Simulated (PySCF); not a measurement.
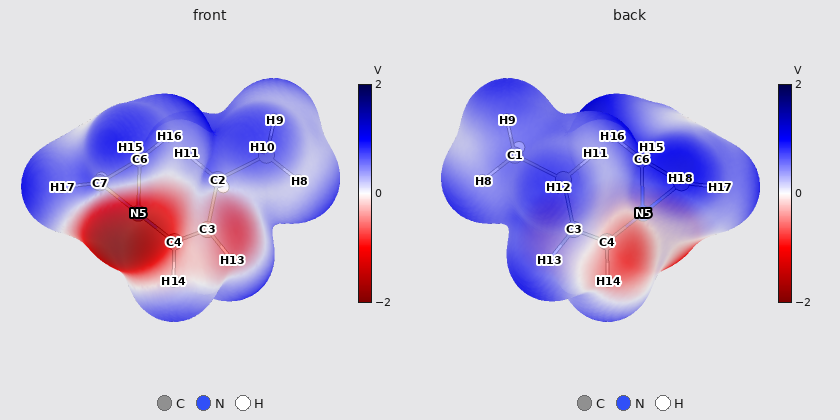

*C6H11N. The molecular electrostatic potential painted on the density surface at 0.004 e/bohr³, seen from the front and from behind; red is negative and blue positive.*

Geometry: GFN2-xTB.

All numbers below come from revPBE/pcSseg-1, SCF density, gas phase, non-relativistic (PySCF 2.14.0).

| atom | x (Å) | y (Å) | z (Å) |
| --- | --- | --- | --- |
| C | -1.6097 | 1.6482 | -0.3478 |
| C | -1.4071 | 0.2456 | 0.2307 |
| C | -0.8722 | -0.6888 | -0.8136 |
| C | 0.3562 | -1.1546 | -1.0168 |
| N | 1.5826 | -0.9401 | -0.3605 |
| C | 1.8944 | 0.2045 | 0.4618 |
| C | 1.7473 | -1.1365 | 1.0625 |
| H | -2.2912 | 1.6120 | -1.1949 |
| H | -2.0270 | 2.3142 | 0.4045 |
| H | -0.6631 | 2.0604 | -0.6921 |
| H | -0.7600 | 0.2975 | 1.1055 |
| H | -2.3756 | -0.1381 | 0.5652 |
| H | -1.6229 | -1.0036 | -1.5289 |
| H | 0.5039 | -1.8396 | -1.8469 |
| H | 2.8921 | 0.5942 | 0.2981 |
| H | 1.1534 | 0.9665 | 0.6603 |
| H | 2.6291 | -1.6960 | 1.3472 |
| H | 0.8698 | -1.3458 | 1.6657 |

Q: Which sites attract a positive test charge, and which a negative one?

A: A positive charge is drawn to the negative regions and a negative charge to the positive ones. The most negative region (about −1.9 V) lies over N5, the most positive (about +1.1 V) over H16 and H18. N5 is a likely acceptor of a hydrogen bond.

The revPBE/pcSseg-1 NMR shielding run behind this (18 atoms in its input) took 1.7 min on one thread of Intel Xeon at 2.5 GHz, with a peak memory of 0.68 GiB. The host was shared, so the time is rough.
